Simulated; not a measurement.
# GaH4NO: what the fields show

Input file:

```
crystal:
  periodic: [false, false, false]
  atoms:
    - { symbol: Ga, position_ang: [0.0, 0.0, 0.0] }
    - { symbol: H, position_ang: [1.0752, 0.0, 1.406] }
    - { symbol: O, position_ang: [1.9596, 0.0, 0.3462] }
    - { symbol: H, position_ang: [2.2595, -0.9519, 0.1913] }
    - { symbol: "N", position_ang: [-1.6714, 0.0, -0.965] }
    - { symbol: H, position_ang: [-2.3403, -0.8164, -0.8664] }
    - { symbol: H, position_ang: [-1.9204, 0.8164, -1.5936] }
basis:
  gaussian: { orbitals: def2-SVP }
hamiltonian:
  xc: b3lyp
relax:
  f_tol: 0.15
  max_steps: 25
  restrain:
    - { distance: [1, 2], at: 2.21, k: 30.0 }
    - { distance: [0, 1], at: 1.57, k: 30.0 }
    - { distance: [0, 2], at: 1.79, k: 30.0 }
output:
  orbitals: {}
```

Command:

```sh
dft run input.yaml --threads 2 --pin off --max-ram 3072MiB --backend cpu --events-out ev --progress --plain --runs-dir out
```

The fields are those of the run's last geometry, not of the input's.

Not at a stationary point (largest force 1.7 eV/Å).

Theory: RKS B3LYP/def2-SVP.

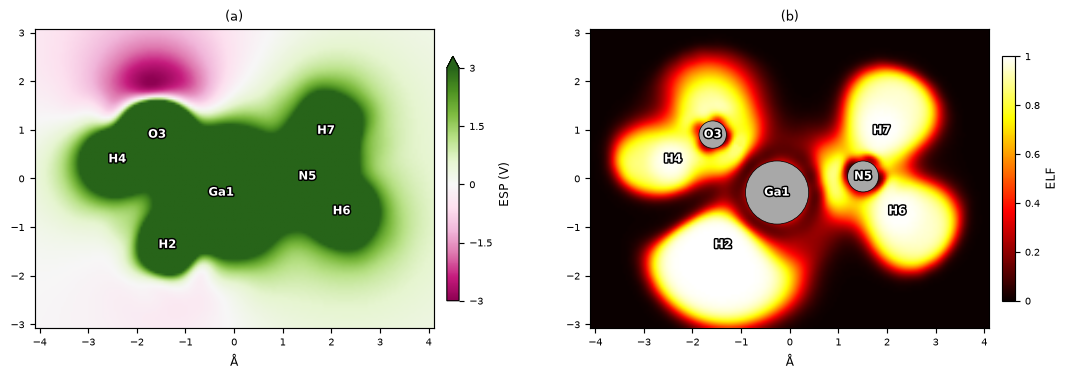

Figure 1. (a) electrostatic potential; (b) electron localisation function on the molecular plane. Grey discs cover the atomic cores in the ELF map.

Q: What do the fields say about this system?

A:
- The plane passes through Ga, H, O and N nuclei.
- Ga–O (1.78 Å): the ELF peaks at about 0.85 in the valence shell of O, 0.6 Å from its nucleus, and is about 0.20 at the midpoint.
- Ga–N (1.80 Å): the ELF peaks at about 0.85 in the valence shell of N, 0.6 Å from its nucleus, and is about 0.35 at the midpoint.
- O–H (0.97 Å): the ELF climbs to about 1 towards the hydrogen, as it does in any bond to H: a covalent bond by its length.
- N–H (1.02 Å): the ELF climbs to about 1 towards the hydrogen; an ordinary covalent bond to hydrogen.
- Ga–H (1.55 Å): the ELF climbs to about 1 towards the hydrogen.
- The ELF also peaks beside O3, away from the bonds: lone-pair regions.
- In this plane, outside the dense part of the molecule, the potential is most negative (−3.0 V) near O3.

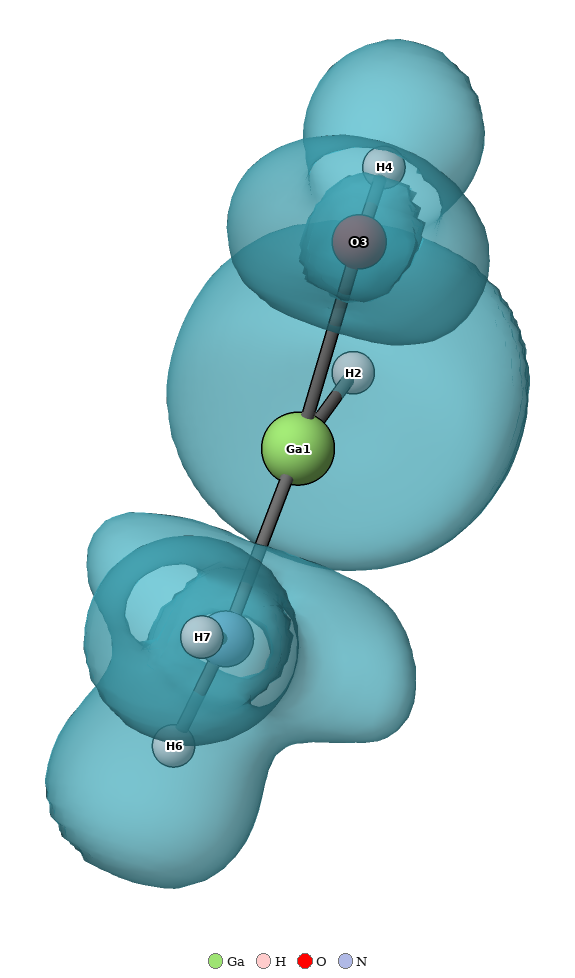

Figure 2. Isosurface of the electron localisation function at 0.75 (cyan), seen at an oblique angle. Core shells and regions of very low density are left out.

Q: Where are the electrons localised?

A: The surface consists of one region around a hydrogen nucleus, one joined region spread over several atoms (H, N), in which their bonds and any lone pairs are merged and one joined region spread over several atoms (H, O), in which their bonds and any lone pairs are merged.

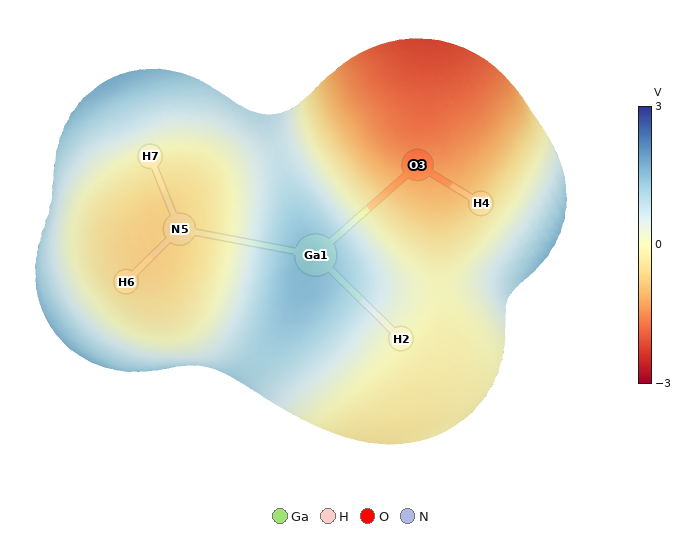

Figure 3. The electrostatic potential painted on the density surface at 0.002 e/bohr³, seen across its widest extent; red is negative and blue positive.

Q: Describe the electrostatic potential map.

A: The most negative region (about −2.1 V) lies over O3, the most positive (about +1.7 V) over H6. O3 is a likely acceptor of a hydrogen bond.

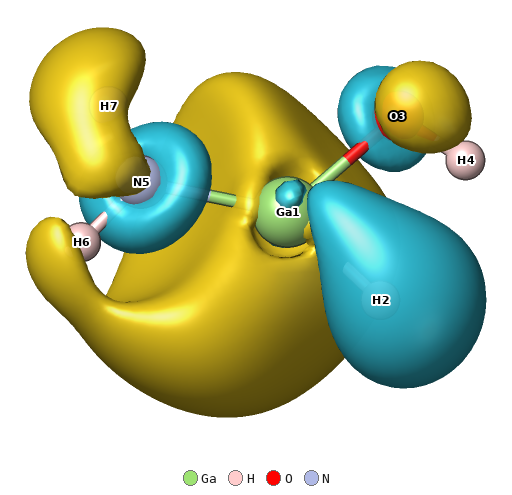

Figure 4. One frontier orbital at ±0.08 Å⁻³ᐟ² (yellow and cyan are the two phases), seen at a tilt.

Q: Which orbital is it: HOMO or LUMO?

A: The LUMO, at −0.27 eV. By Hirshfeld shares it lies mainly on Ga1 (about 60 %), N5 (about 15 %) and H2 (about 10 %).

The B3LYP/def2-SVP relaxation behind this (7 atoms in its input) took 15 s of wall time on 2 threads of Arm Neoverse V2, with a peak memory of 0.15 GiB. The host was shared, so the time is rough. The program was a development build.
